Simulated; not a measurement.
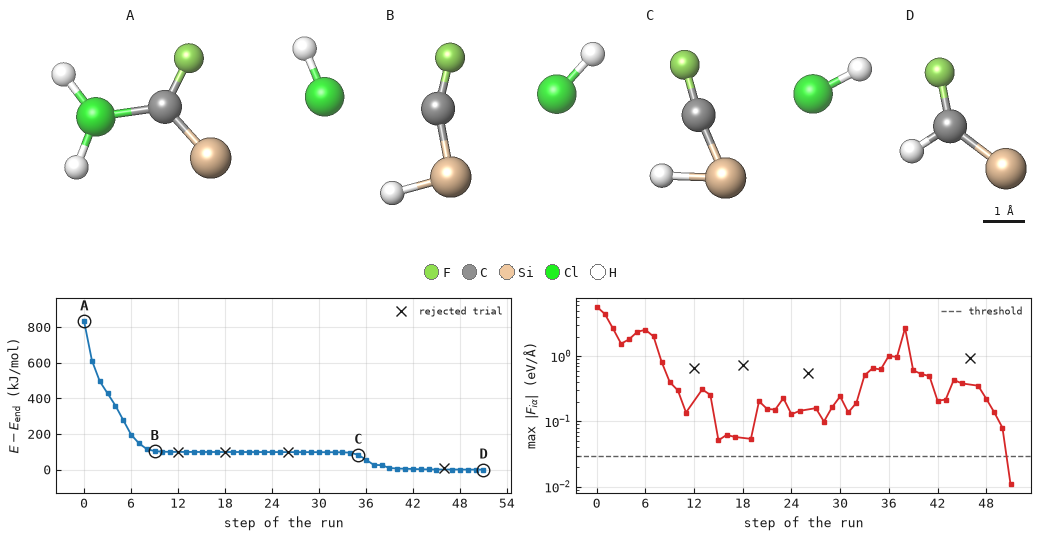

Frames of a relaxation of CH$_{2}$ClFSi, marked on the history of the run. Style: ball-and-stick. Shown face on.



All numbers below come from RKS PBE-D4/def2-SVP.

Input
```yaml
crystal:
  periodic: [false, false, false]
  atoms:
    - {symbol: F, position_ang: [0.936966, -1.584806, 0.627036]}
    - {symbol: C, position_ang: [-0.042266, -0.799843, 0.178336]}
    - {symbol: Si, position_ang: [-1.514326, -1.653481, -0.013894]}
    - {symbol: Cl, position_ang: [0.155571, 0.880891, -0.167034]}
    - {symbol: H, position_ang: [1.340846, 1.456422, 0.014036]}
    - {symbol: H, position_ang: [-0.893188, 1.567668, -0.611265]}
basis:
  gaussian: {orbitals: def2-SVP}
hamiltonian: {xc: pbe, dispersion: d4}
relax: {f_tol: 0.03, max_steps: 250}
```

Launched with:
```bash
dft run in.yaml --threads 2 --pin off --events-out ev --progress --plain --max-ram 4352MiB
```

> What happens along the run?

Over 47 accepted moves (51 points after the start) the energy falls by 832.2 kJ/mol. Largest force component: 5.7 eV/Å at the start, 0.011 eV/Å at the end. The line search rejected the trial steps at points 12, 18, 26, 46 of the run, counted from 0. Cl4 moves most after the best rigid fit: 1.66 Å. Largest moves by element: Cl 1.66 Å, H 1.42 Å, F 0.80 Å, C 0.50 Å, Si 0.47 Å. Among the contacts that change: Si3–Cl4 3.039 → 5.154 Å, C2–Cl4 1.727 → 3.501 Å, C2–H6 2.637 → 1.123 Å, Cl4–H6 1.330 → 2.842 Å. New bonds form: C2–H6 (2.64 → 1.12 Å). Bonds break: C2–Cl4 (1.73 → 3.50 Å), Cl4–H6 (1.33 → 2.84 Å). Among the angles between lasting bonds that change: F1–C2–Si3 112.1° → 138.7°. From step 0 to 9: H6 moves most (1.53 Å), energy −728.2 kJ/mol. From step 9 to 35: H5 moves most (0.76 Å), energy −20.9 kJ/mol. From step 35 to 51: H6 moves most (0.68 Å), energy −83.1 kJ/mol.

| step | E − E(0), kJ/mol | largest force component, eV/Å | note |
| --- | --- | --- | --- |
| 0 | 0.00 | 5.7478 |  |
| 1 | -219.85 | 4.4303 |  |
| 2 | -336.28 | 2.6584 |  |
| 3 | -404.34 | 1.5531 |  |
| 4 | -472.75 | 1.8206 |  |
| 5 | -554.24 | 2.3649 |  |
| 6 | -635.62 | 2.5398 |  |
| 7 | -684.35 | 2.0050 |  |
| 8 | -716.74 | 0.8146 |  |
| 9 | -728.20 | 0.4008 |  |
| 10 | -731.60 | 0.2989 |  |
| 12 | -732.30 | 0.6483 | rejected |
| 14 | -732.93 | 0.2551 |  |
| 16 | -733.20 | 0.0622 |  |
| 19 | -733.27 | 0.0541 |  |
| 21 | -733.41 | 0.1553 |  |
| 23 | -733.51 | 0.2274 |  |
| 25 | -733.66 | 0.1452 |  |
| 27 | -733.86 | 0.1598 |  |
| 29 | -734.05 | 0.1649 |  |
| 32 | -734.56 | 0.1926 |  |
| 34 | -736.95 | 0.6533 |  |
| 36 | -776.26 | 1.0136 |  |
| 38 | -806.99 | 2.6976 |  |
| 40 | -826.11 | 0.5330 |  |
| 42 | -828.72 | 0.2080 |  |
| 45 | -831.65 | 0.3828 |  |
| 47 | -831.75 | 0.3530 |  |
| 49 | -832.13 | 0.1372 |  |
| 51 | -832.21 | 0.0108 |  |

Run time: the run behind this (6 atoms in its input) needed 75 s (wall time) on 2 threads of Arm Neoverse V1. The host was shared, and the program was a development build.
